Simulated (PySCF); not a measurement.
**NMR shielding calculation, with input and output: C$_{4}$H$_{5}$NO$_{2}$**

C$_{4}$H$_{5}$NO$_{2}$ (cyanomethyl acetate), computed with GIAO PBE0/pcSseg-1 NMR shielding, non-relativistic, gas phase (PySCF 2.14.0).

The geometry comes from this level: GFN2-xTB, MD frame at 5599.5 fs, 250 K. Figures and captions count atoms from 1; the log counts them from 0 in places.

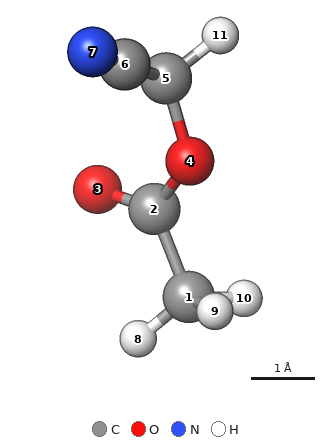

*The input geometry (ball-and-stick view, seen at an oblique angle; atoms are numbered from 1 in the order of the input).*

Input file
```
{"job": {"kind": "nmr", "xc": "PBE0", "basis": "pcSseg-1", "pop": false}, "charge": 0, "multiplicity": 1}
C      1.479142    -0.240635     3.456548
C      1.191918     0.947684     2.578107
O      1.204431     0.876157     1.409483
O      0.759105     2.014557     3.302069
C      0.463933     3.195424     2.652189
C     -0.940016     3.507778     2.769776
N     -2.029598     3.775593     2.856241
H      1.220937    -1.132715     2.893361
H      0.882566    -0.134834     4.424582
H      2.540462    -0.185596     3.769248
H      1.068278     4.038862     3.043235
H      0.764651     3.140782     1.566372
```

The first line tells a small driver script what to run in PySCF; the rest is the geometry in Å.

Launched with:
```bash
OMP_NUM_THREADS=1 python <driver script> task.json out
```

Output
```
coarse grid: 10680 points
cycle   1  E = -359.9344594472  dE =  1.249e+00  |g| = 9.363e-01  |ddm| = 3.139e+00
cycle   2  E = -359.4956471140  dE =  4.388e-01  |g| = 1.772e+00  |ddm| = 1.778e+00
cycle   3  E = -360.0900614605  dE = -5.944e-01  |g| = 2.752e-01  |ddm| = 1.290e+00
cycle   4  E = -360.1034979770  dE = -1.344e-02  |g| = 8.394e-02  |ddm| = 2.082e-01
cycle   5  E = -360.1046440858  dE = -1.146e-03  |g| = 2.398e-02  |ddm| = 5.839e-02
cycle   6  E = -360.1047524614  dE = -1.084e-04  |g| = 9.475e-03  |ddm| = 1.967e-02
cycle   7  E = -360.1047685854  dE = -1.612e-05  |g| = 3.415e-03  |ddm| = 6.973e-03
cycle   8  E = -360.1047708278  dE = -2.242e-06  |g| = 5.598e-04  |ddm| = 2.342e-03
final grid: 105104 points
cycle   9  E = -360.1670046338  dE = -1.369e-05  |g| = 1.225e-02  |ddm| = 2.041e-02
cycle  10  E = -360.1669693579  dE =  3.528e-05  |g| = 1.878e-02  |ddm| = 1.697e-02
cycle  11  E = -360.1670305641  dE = -6.121e-05  |g| = 1.921e-03  |ddm| = 1.061e-02
cycle  12  E = -360.1670312051  dE = -6.410e-07  |g| = 3.619e-04  |ddm| = 1.222e-03
cycle  13  E = -360.1670312282  dE = -2.307e-08  |g| = 9.838e-05  |ddm| = 2.945e-04
cycle  14  E = -360.1670312301  dE = -1.844e-09  |g| = 3.731e-05  |ddm| = 8.286e-05
cycle  15  E = -360.1670312303  dE = -2.291e-10  |g| = 1.781e-05  |ddm| = 3.420e-05
```

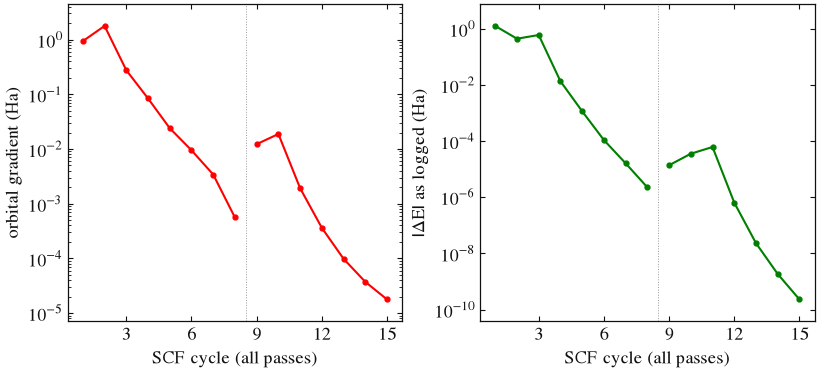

*Convergence of the self-consistent field: orbital gradient and size of the energy change against the SCF cycle. The dotted line marks the change from a coarse to the final integration grid.*

The first 8 cycles use a coarse grid, the final grid takes over at cycle 9, and the field converges after 15 cycles in all.

```
converged SCF energy = -360.1670312303

GIAO shielding tensors (ppm)
atom      isotropic    diamagn.    paramagn.     s11        s22        s33       span
  0 C      158.874     249.936     -91.063    135.394    152.689    188.538     53.143
  1 C       17.400     261.212    -243.812    -89.538     69.130     72.609    162.146
  2 O      -93.319     411.378    -504.698   -393.953   -201.812    315.807    709.761
  3 O      163.372     398.309    -234.937     -9.253    229.761    269.607    278.861
  4 C      143.451     248.343    -104.892    112.501    138.730    179.122     66.621
  5 C       70.476     261.466    -190.990    -41.889    -40.810    294.128    336.017
  6 N      -32.997     340.344    -373.341   -202.548   -186.765    290.321    492.869
  7 H       29.228      31.159      -1.931     25.288     27.915     34.481      9.193
  8 H       28.162      26.721       1.441     23.939     28.198     32.349      8.410
  9 H       28.738      25.593       3.146     26.194     26.593     33.429      7.235
 10 H       27.403      21.723       5.679     22.346     26.542     33.320     10.974
 11 H       25.561      31.011      -5.450     22.072     26.323     28.289      6.217
```

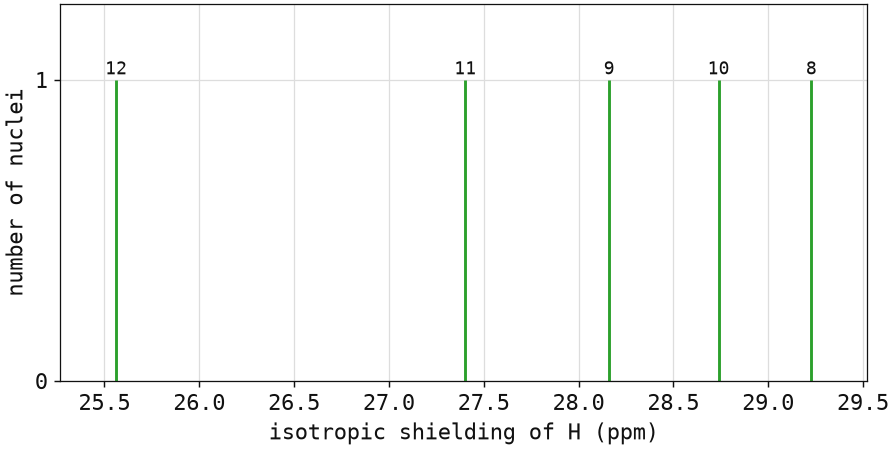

*Isotropic shieldings of the hydrogen nuclei in this fixed geometry, labelled by atom number; shielding grows to the right, so chemical shift grows to the left.*

The least shielded is H12 (25.6 ppm), the most shielded H8 (29.2 ppm).

Key numbers

- outcome: converged
- total energy: −360.167031 hartree
- HOMO: −8.73 eV
- LUMO: −0.23 eV
- dipole moment: 3.84 D
- isotropic shielding, C: 17.4 to 158.9 ppm
- isotropic shielding, O: −93.3 to 163.4 ppm
- isotropic shielding, N: −33.0 ppm
- isotropic shielding, H: 25.6 to 29.2 ppm
- hardware: 1 CPU thread, shared host
- wall time: 21 s
- peak memory: 0.79 GiB

Hardware: one thread of Arm Neoverse N1. The machine was shared with other jobs.
